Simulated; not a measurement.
# TiC/MgO/Ag: the effect of an inserted layer, part 2 of 8

Aim: how does a layer inserted at one face change the conductance of TiC/MgO/Ag? The lower electrode is TiC rock salt(001), the upper one Ag fcc(001); the barrier is MgO rock salt(001) (non-polar). In the first transport cell, after relaxation, the nearest pair of electrode and barrier is C–Mg at 2.27 Å, along the normal, at the lower face and Ag–O at 2.64 Å, along the normal, at the upper one. Added layers are forced onto the same net, whatever their own spacing. All share a net of side 3.005 Å, which strains the lower electrode by -1.8 %, the upper one by +2.4 % and the barrier by +0.0 %, against typed lattice constants near PBE's. The first steps treat the bulk electrodes alone.

PBE DFT, plane waves, PAW files (the session's first sound run).

So far: Starting point; Layer spacing of the electrode, 4 atoms, electrode TiC rock salt(001).

**3. The strained electrode, 2 atoms, electrode Ag fcc(001)**

System of this step: Ag. The structure is tetragonal, space group I4/mmm (No. 139). The conventional cell has a = 3.005 Å, b = 3.005 Å, c = 4.080 Å, α = 90.00°, β = 90.00°, γ = 90.00°. Nearest to Ag lie 12 Ag at 2.95 to 3.00 Å.

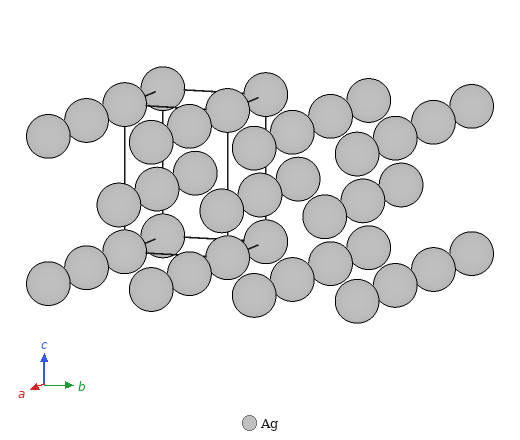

The cell of this step (silver light grey). 3×3×1 cells are drawn. Some periodic images of atoms are drawn too.

The electrode is held to the junction's net and relaxed along the normal; its spacing is used for the ideal lead layers.

The input, input.yaml:

```yaml
crystal:
  lattice:
    - [3.005, 0.0, 0.0]
    - [0.0, 3.005, 0.0]
    - [0.0, 0.0, 4.0802017715]
  atoms:
    - { symbol: Ag, position: [0.0, 0.0, 0.0] }
    - { symbol: Ag, position: [0.5, 0.5, 0.5] }
kpoints:
  mp_grid: { grid: [12, 12, 8] }
scf:
  occupations: { method: fermi_dirac, width: 0.1 }
  max_iter: 150
hamiltonian:
  xc: pbe
relax:
  f_tol: 0.01
  max_steps: 40
  cell: { fix: [a, b, angles] }
```

Started as:

```
> dft run input.yaml --threads 4 --pin off --max-ram 12288MiB --backend cpu --events-out ev --progress --plain --runs-dir out
```

Numbers of over 12 decimals in the logs are rounded to 6 here.

The program printed:

```text
[...]
Crystal: 2 atoms, lattice volume = 36.844 Å³
Basis set: ecut = 420 eV, 709 PW (Γ), exchange–correlation on 48×48×60 points (8 copies of the dense FFT grid, shifted against one another)
Bands: 23, of which v1, the nominal top of the filled ones, is band 19 counted from 1 (18 counted from 0)
Symmetry: 32 space group operations
[...]
k-points: 140 of 1152
[...]
SCF iter   1: F=—  HF=-15181.104373 eV  |F-HF|=—  |Δ(HF+E_count)|=         —  Δρ=9.03e-4  dr2=9.95e-5  ethr=1.77e-3  ⟨swp⟩=4.6  Hψ=11776  notcnv=0
[...]
SCF iter   6: F=-15181.105138 eV  HF=-15181.105138 eV  |F-HF|=3.27e-11  |Δ(HF+E_count)|=  8.80e-10  Δρ=6.17e-7  dr2=1.26e-10  ethr=8.77e-12  ⟨swp⟩=1.5  Hψ=8464  notcnv=0
SCF 1 converged in 6 iterations: F = -15181.105138 eV  dr2 = 1.26e-10
[...]
relax step   1: F+E_penalty+E_count = -15181.10513807 eV  Δ(F+E_penalty+E_count) = +0.000e0 eV  max|allowed force component| = 3.155e-30 eV/Å  Δτ_max = 0.0000 Å  P = -2.662 GPa  Ω = 36.844 Å³  fix = [a, b, alpha, beta, gamma]  reactions: a -2.869, b -2.869 GPa  (6 SCF iters, dr2 threshold 1.00e-7 eV, accepted)
Crystal: 2 atoms, lattice volume = 36.019 Å³
Basis set: ecut = 420 eV, 693 PW (Γ), exchange–correlation on 48×48×60 points (8 copies of the dense FFT grid, shifted against one another)
[...]
SCF iter   5: F=-15181.111483 eV  HF=-15181.111483 eV  |F-HF|=1.62e-8  |Δ(HF+E_count)|=   4.96e-7  Δρ=1.74e-5  dr2=9.19e-8  ethr=5.26e-10  ⟨swp⟩=4.0  Hψ=10602  notcnv=0
SCF 2 converged in 5 iterations: F = -15181.111483 eV  dr2 = 9.19e-8
relax step   2: F+E_penalty+E_count = -15181.11148316 eV  Δ(F+E_penalty+E_count) = -6.345e-3 eV  max|allowed force component| = 3.846e-29 eV/Å  Δτ_max = 0.0000 Å  P = -0.797 GPa  Ω = 36.019 Å³  energy of the carried Pulay correction = +3.250e-4 eV  fix = [a, b, alpha, beta, gamma]  reactions: a -1.175, b -1.175 GPa  (5 SCF iters, dr2 threshold 2.00e-7 eV, accepted)
Basis set: ecut = 420 eV, 693 PW (Γ), exchange–correlation on 48×48×54 points (8 copies of the dense FFT grid, shifted against one another)
[...]
SCF iter   6: F=-15181.111132 eV  HF=-15181.111132 eV  |F-HF|=0.00e0  |Δ(HF+E_count)|=  2.55e-11  Δρ=8.22e-8  dr2=1.49e-12  ethr=1.00e-12  ⟨swp⟩=5.0  Hψ=13178  notcnv=0
SCF 3 converged in 6 iterations: F = -15181.111132 eV  dr2 = 1.49e-12
relax step   3: F+E_penalty+E_count = -15181.11113227 eV  Δ(F+E_penalty+E_count) = +3.509e-4 eV  max|allowed force component| = 7.494e-30 eV/Å  Δτ_max = 0.0000 Å  P = -0.792 GPa  Ω = 36.019 Å³  fix = [a, b, alpha, beta, gamma]  reactions: a -1.171, b -1.171 GPa  stress off target by 3.41e-2 GPa on what of the cell is left free  SCF on the basis re-selected at this cell (its energy is not comparable with the rows above)  (6 SCF iters)
[...]
SCF converged after 6 iterations
Free energy (F): -15181.111132 eV
[...]
Internal energy: -15181.094983 eV  (E = F + TS)
E sigma→0 (E₀):  -15181.103057 eV
Entropy (-TS):   -0.016150 eV (-8.075 meV/atom)
Fermi energy:    16.199173 eV
[...]
--- Stress (GPa, compression-positive) ---
       -1.170974      -0.000000      -0.000000
       -0.000000      -1.170974       0.000000
       -0.000000       0.000000      -0.034135
  P = ⅓ Tr σ = -0.7920 GPa (-7.920 kbar)
--- Relaxed structure (2 steps of the walk, 2 accepted, 1 SCFs on fresh bases) ---
[...]
cell:  # Å, volume = 36.0189 Å³
    - [3.005, 0, 0]
    - [0, 3.005, 0]
    - [0, 0, 3.988796]
  atoms:
    - { symbol: Ag, position: [0.0, 0.0, 0.0] }
    - { symbol: Ag, position: [0.500000, 0.500000, 0.5] }
```

Wall time 3.9 s (4 threads of Arm Neoverse V1, shared host); peak memory 0.41 GiB.

Step by step:

```csv
step,energy less that of the first step (eV),largest force component (eV/Å),pressure (GPa),volume (Å³)
1,0.0000,0.0000,-2.66,36.84
2,-0.0063,0.0000,-0.80,36.02
3*,-0.0060,0.0000,-0.79,36.02
```

Relaxation steps marked * repeat the geometry before them on a plane-wave basis chosen anew for their cell, so energy and pressure can jump there.

The run keeps the 32 symmetry operations that it works with, so distortions that break them were not tested.

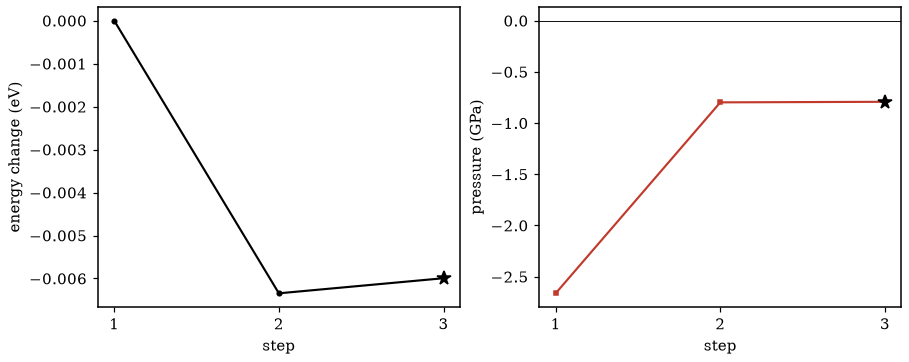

Energy and pressure along the relaxation. Stars mark steps on a basis chosen anew.

```csv
"conventional cell, symmetrised",before,after,change
a (Å),3.005,3.005,+0.0 %
b (Å),3.005,3.005,+0.0 %
c (Å),4.080,3.989,-2.2 %
volume (Å³/atom),18.42,18.01,-2.2 %
```

Final coordinates:

```
Ag
1.0
     3.00500    0.00000    0.00000
     0.00000    3.00500    0.00000
     0.00000    0.00000    3.98880
Ag
2
Direct
  0.00000 0.00000 0.00000
  0.50000 0.50000 0.50000
```

Numbers from this step:

- free energy: -15181.1111 eV
- Fermi energy: 16.20 eV
- pressure: -0.7920 GPa

The cell shrank by 2.2 % in volume.

**4. Relaxation, 20 atoms**

System of this step: TiC/MgO/Ag. The cell holds 20 atoms: 4 C, 4 Ti, 4 O, 4 Mg and 4 Ag. Cell: a = 3.005 Å, b = 3.005 Å, c = 39.545 Å, α = 90.0°, β = 90.0°, γ = 90.0°. Vacuum lies along c.

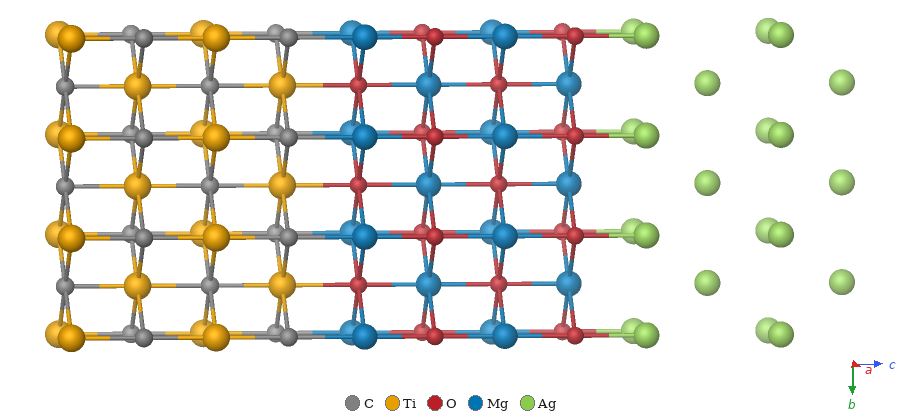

The cell of this step (carbon grey, titanium orange, oxygen red, magnesium blue, silver green). 1×3×1 cells are drawn. Some periodic images of atoms are drawn too.

Tunnelling depends exponentially on distance, so the interfaces are relaxed first. A short slab in vacuum serves: only the barrier and the layers next to it are taken over, and later cells can add or drop layers in the barrier's middle. The dipole correction removes the field that unlike faces would set up across the vacuum.

The input, input.yaml:

```yaml
crystal:
  lattice:
    - [3.005, 0.0, 0.0]
    - [0.0, 3.005, 0.0]
    - [0.0, 0.0, 39.544907972]
  atoms:
    - { symbol: C, position: [0.5, 0.5, 0.2023016467] }
    - { symbol: Ti, position: [0.0, 0.0, 0.2023016467] }
    - { symbol: C, position: [0.0, 0.0, 0.2577601367] }
    - { symbol: Ti, position: [0.5, 0.5, 0.2577601367] }
    - { symbol: C, position: [0.5, 0.5, 0.3132186268] }
    - { symbol: Ti, position: [0.0, 0.0, 0.3132186268] }
    - { symbol: C, position: [0.0, 0.0, 0.3686771169] }
    - { symbol: Ti, position: [0.5, 0.5, 0.3686771169] }
    - { symbol: O, position: [0.5, 0.5, 0.4270917173] }
    - { symbol: Mg, position: [0.0, 0.0, 0.4270917173] }
    - { symbol: O, position: [0.0, 0.0, 0.4808306434] }
    - { symbol: Mg, position: [0.5, 0.5, 0.4808306434] }
    - { symbol: O, position: [0.5, 0.5, 0.5345695695] }
    - { symbol: Mg, position: [0.0, 0.0, 0.5345695695] }
    - { symbol: O, position: [0.0, 0.0, 0.5883084955] }
    - { symbol: Mg, position: [0.5, 0.5, 0.5883084955] }
    - { symbol: Ag, position: [0.0, 0.0, 0.6429299401] }
    - { symbol: Ag, position: [0.5, 0.5, 0.6945194112] }
    - { symbol: Ag, position: [0.0, 0.0, 0.7461088823] }
    - { symbol: Ag, position: [0.5, 0.5, 0.7976983533] }
kpoints:
  mp_grid: { grid: [8, 8, 1] }
scf:
  occupations: { method: fermi_dirac, width: 0.1 }
  max_iter: 150
hamiltonian:
  xc: pbe
efield:
  axis: 3
  dipole_correction: true
relax:
  f_tol: 0.04
  max_steps: 60
output:
  forces: true
```

The program printed:

```text
[...]
Crystal: 20 atoms, lattice volume = 357.092 Å³
Basis set: ecut = 420 eV, 6845 PW (Γ), exchange–correlation on 48×48×540 points (8 copies of the dense FFT grid, shifted against one another)
Bands: 123, of which v1, the nominal top of the filled ones, is band 102 counted from 1 (101 counted from 0)
Symmetry: 8 space group operations
[...]
k-points: 15 of 64
[...]
SCF iter   1: F=—  HF=-51344.721067 eV  |F-HF|=—  |Δ(HF+E_count)|=         —  Δρ=2.84e-3  dr2=5.52e-1  ethr=1.77e-3  p=-0.008 e·Å  D=-4.24e-3 V/Å  ΔV_dip=0.17 eV  dr2_dipole=1.99e-1  V_vac-E_F(+/−)=4.32/4.16 eV  ⟨swp⟩=7.2  Hψ=7122  notcnv=0  defer=18
efield: sawtooth ramp at fractional position 0.9500 (placed from the atoms, in the widest stretch of the axis that holds none; the zero of the levels goes with the place), width 0.1000; the density the first Hamiltonian is built on has a dipole p = -0.008 e·Å; the dipole correction subtracts the counter field D = -4.24e-3 V/Å, which shifts the + side's vacuum level by +0.17 eV against the − side's; the planar-averaged density in the ramp window peaks in size at 6.9e-5 e/Å³
[...]
SCF iter   2: F=—  HF=-51344.729998 eV  |F-HF|=—  |Δ(HF+E_count)|=   8.93e-3  Δρ=2.42e-3  dr2=9.03e-2  ethr=2.71e-4  p=-0.016 e·Å  D=-8.23e-3 V/Å  ΔV_dip=0.33 eV  dr2_dipole=3.75e-3  V_vac-E_F(+/−)=4.30/3.97 eV  ⟨swp⟩=2.0  Hψ=2480  notcnv=0  defer=60
[...]
SCF iter   6: F=-51344.725713 eV  HF=-51344.725714 eV  |F-HF|=1.24e-6  |Δ(HF+E_count)|=   2.17e-5  Δρ=3.53e-5  dr2=3.79e-6  ethr=1.96e-8  p=-0.016 e·Å  D=-8.02e-3 V/Å  ΔV_dip=0.32 eV  dr2_dipole=5.72e-7  V_vac-E_F(+/−)=4.30/3.98 eV  ⟨swp⟩=3.2  Hψ=6910  notcnv=0
SCF 1 converged in 6 iterations: F = -51344.725713 eV  dr2 = 3.79e-6
[...]
relax step   1: F+E_penalty+E_count = -51344.72571261 eV  Δ(F+E_penalty+E_count) = +0.000e0 eV  max|allowed force component| = 2.076e0 eV/Å  Δτ_max = 0.0000 Å  (6 SCF iters, dr2 threshold 4.00e-5 eV, accepted)
[...]
SCF iter   1: F=—  HF=-51345.071609 eV  |F-HF|=—  |Δ(HF+E_count)|=         —  Δρ=4.85e-3  dr2=3.44e-1  ethr=1.72e-4  p=-0.016 e·Å  D=-8.02e-3 V/Å  ΔV_dip=0.32 eV  dr2_dipole=2.41e-1  V_vac-E_F(+/−)=4.36/4.05 eV  ⟨swp⟩=1.5  Hψ=6050  notcnv=0  defer=58
efield: sawtooth ramp at fractional position 0.9500 (handed on by an earlier solve), width 0.1000; the density the first Hamiltonian is built on has a dipole p = -0.016 e·Å; the dipole correction subtracts the counter field D = -8.02e-3 V/Å, which shifts the + side's vacuum level by +0.32 eV against the − side's; the planar-averaged density in the ramp window peaks in size at 7.2e-6 e/Å³
[...]
SCF iter   2: F=—  HF=-51345.067255 eV  |F-HF|=—  |Δ(HF+E_count)|=   4.35e-3  Δρ=4.15e-3  dr2=1.49e-1  ethr=1.69e-4  p=0.005 e·Å  D=2.78e-3 V/Å  ΔV_dip=-0.11 eV  dr2_dipole=1.29e-3  V_vac-E_F(+/−)=4.32/4.43 eV  ⟨swp⟩=2.6  Hψ=2988  notcnv=0  defer=58
[...]
SCF iter   6: F=-51345.043308 eV  HF=-51345.043319 eV  |F-HF|=1.10e-5  |Δ(HF+E_count)|=   3.32e-7  Δρ=3.72e-5  dr2=9.76e-6  ethr=3.54e-8  p=0.005 e·Å  D=2.47e-3 V/Å  ΔV_dip=-0.10 eV  dr2_dipole=4.24e-6  V_vac-E_F(+/−)=4.29/4.39 eV  ⟨swp⟩=4.1  Hψ=5675  notcnv=0
SCF 2 converged in 6 iterations: F = -51345.043308 eV  dr2 = 9.76e-6
relax step   2: F+E_penalty+E_count = -51345.04330758 eV  Δ(F+E_penalty+E_count) = -3.176e-1 eV  max|allowed force component| = 6.349e-1 eV/Å  Δτ_max = 0.1472 Å  (6 SCF iters, dr2 threshold 1.00e-4 eV, accepted)
[...]
SCF iter   6: F=-51345.138398 eV  HF=-51345.138417 eV  |F-HF|=1.92e-5  |Δ(HF+E_count)|=   1.89e-5  Δρ=7.10e-5  dr2=2.22e-5  ethr=1.24e-8  p=0.007 e·Å  D=3.53e-3 V/Å  ΔV_dip=-0.14 eV  dr2_dipole=9.44e-7  V_vac-E_F(+/−)=4.27/4.41 eV  ⟨swp⟩=3.4  Hψ=7470  notcnv=0
SCF 3 converged in 6 iterations: F = -51345.138398 eV  dr2 = 2.22e-5
relax step   3: F+E_penalty+E_count = -51345.13839804 eV  Δ(F+E_penalty+E_count) = -9.509e-2 eV  max|allowed force component| = 2.128e-1 eV/Å  Δτ_max = 0.1836 Å  (6 SCF iters, dr2 threshold 2.52e-5 eV, accepted)
[...]
relax step   4: F+E_penalty+E_count = -51345.15010623 eV  Δ(F+E_penalty+E_count) = -1.171e-2 eV  max|allowed force component| = 1.695e-1 eV/Å  Δτ_max = 0.1160 Å  (7 SCF iters, dr2 threshold 4.24e-6 eV, accepted)
[...]
relax step   5: F+E_penalty+E_count = -51345.15260091 eV  Δ(F+E_penalty+E_count) = -2.495e-3 eV  max|allowed force component| = 7.178e-2 eV/Å  Δτ_max = 0.0284 Å  (6 SCF iters, dr2 threshold 3.22e-6 eV, accepted)
[...]
relax step   6: F+E_penalty+E_count = -51345.15277053 eV  Δ(F+E_penalty+E_count) = -1.696e-4 eV  max|allowed force component| = 5.509e-2 eV/Å  Δτ_max = 0.0117 Å  (7 SCF iters, accepted)
SCF iter   1: F=—  HF=-51345.153134 eV  |F-HF|=—  |Δ(HF+E_count)|=         —  Δρ=3.44e-4  dr2=8.94e-4  ethr=8.99e-6  p=0.009 e·Å  D=4.63e-3 V/Å  ΔV_dip=-0.18 eV  dr2_dipole=8.56e-5  V_vac-E_F(+/−)=4.23/4.41 eV  ⟨swp⟩=2.1  Hψ=3138  notcnv=0  defer=113
[...]
SCF iter   6: F=-51345.153198 eV  HF=-51345.153198 eV  |F-HF|=1.40e-8  |Δ(HF+E_count)|=   9.45e-8  Δρ=6.28e-6  dr2=7.88e-8  ethr=4.90e-11  p=0.009 e·Å  D=4.63e-3 V/Å  ΔV_dip=-0.18 eV  dr2_dipole=2.18e-8  V_vac-E_F(+/−)=4.23/4.41 eV  ⟨swp⟩=3.9  Hψ=7842  notcnv=0
SCF 7 converged in 6 iterations: F = -51345.153198 eV  dr2 = 7.88e-8
relax step   7: F+E_penalty+E_count = -51345.15319776 eV  Δ(F+E_penalty+E_count) = -4.272e-4 eV  max|allowed force component| = 1.262e-2 eV/Å  Δτ_max = 0.0077 Å  (6 SCF iters, accepted)
SCF converged after 6 iterations
Free energy (F): -51345.153198 eV
[...]
Internal energy: -51345.078996 eV  (E = F + TS)
E sigma→0 (E₀):  -51345.116097 eV
Entropy (-TS):   -0.074202 eV (-3.710 meV/atom)
Fermi energy:    7.227767 eV
Dipole field:    D = 0.004481 V/Å  (p = 0.008842 e·Å, saw-weighted, corrected)
Work function:   Φ+ = 4.2343 eV   Φ− = 4.4115 eV
Levels:          The Fermi level and band energies are counted from a zero that moves with the ramp; work functions are not
[...]
--- Forces (eV/Å), atoms counted from 1 ---
  atom   1  C      0.00000000     0.00000000     0.00005940
  atom   2  Ti     0.00000000     0.00000000     0.00045642
  atom   3  C      0.00000000    -0.00000000     0.00027988
  atom   4  Ti     0.00000000     0.00000000     0.00083751
  atom   5  C      0.00000000     0.00000000     0.00108596
  atom   6  Ti     0.00000000    -0.00000000     0.00063258
  atom   7  C      0.00000000     0.00000000     0.00253294
  atom   8  Ti    -0.00000000     0.00000000    -0.00541098
  atom   9  O      0.00000000     0.00000000     0.00587395
  atom  10  Mg    -0.00000000     0.00000000    -0.00175050
  atom  11  O     -0.00000000    -0.00000000    -0.00578436
  atom  12  Mg     0.00000000     0.00000000     0.00141330
  atom  13  O     -0.00000000    -0.00000000    -0.01083488
  atom  14  Mg     0.00000000     0.00000000     0.01261725
  atom  15  O     -0.00000000     0.00000000    -0.00800332
  atom  16  Mg     0.00000000     0.00000000     0.00606948
  atom  17  Ag    -0.00000000     0.00000000    -0.00042119
  atom  18  Ag     0.00000000     0.00000000     0.00082113
  atom  19  Ag    -0.00000000     0.00000000    -0.00024399
  atom  20  Ag    -0.00000000     0.00000000    -0.00030064
  max |Σ_I F_I| component: 7.01e-5 eV/Å
--- Relaxed structure (7 steps of the walk, 7 accepted, 0 SCFs on fresh bases) ---
  F+E_penalty+E_count = -51345.15319776 eV   max|allowed force component| = 1.262e-2 eV/Å
  atoms:
    - { symbol: C, position: [0.500000, 0.500000, 0.199667] }
    - { symbol: Ti, position: [1.3704721636818604e-18, 0, 0.202838] }
    - { symbol: C, position: [-4.384645412158026e-18, 0, 0.256045] }
    - { symbol: Ti, position: [0.500000, 0.500000, 0.256891] }
    - { symbol: C, position: [0.500000, 0.500000, 0.311596] }
    - { symbol: Ti, position: [-4.146739397371732e-18, 0, 0.311597] }
    - { symbol: C, position: [-4.092737733643196e-18, 0, 0.367076] }
    - { symbol: Ti, position: [0.500000, 0.500000, 0.366455] }
    - { symbol: O, position: [0.500000, 0.500000, 0.424644] }
    - { symbol: Mg, position: [-6.625446979812809e-18, 0, 0.424500] }
    - { symbol: O, position: [-5.941765890471928e-18, 0, 0.478507] }
    - { symbol: Mg, position: [0.500000, 0.500000, 0.478500] }
    - { symbol: O, position: [0.500000, 0.500000, 0.532401] }
    - { symbol: Mg, position: [-5.856612658135809e-18, 0, 0.532279] }
    - { symbol: O, position: [-5.473881722278281e-18, 0, 0.586168] }
    - { symbol: Mg, position: [0.500000, 0.500000, 0.586517] }
    - { symbol: Ag, position: [2.5524208425899813e-17, 0, 0.652913] }
    - { symbol: Ag, position: [0.500000, 0.500000, 0.702321] }
    - { symbol: Ag, position: [1.8299687837939532e-17, 0, 0.753266] }
    - { symbol: Ag, position: [0.500000, 0.500000, 0.802592] }
```

It took 1.9 min on 4 threads; peak memory 1.4 GiB; 7.2 min of CPU time.

This run has no spin polarisation, although Ti can carry a moment.

(Continued in part 3 of 8.)

[Logs are printed without paths, hosts, clocks, repeated set-up lines and the standing remarks that a program may print on its own settings, such as how far it seeks lower states.]

[Hosts, paths, dates, database ids (printed as entryN), source tags and the programs' standing remarks are cut or masked in the printed files.]
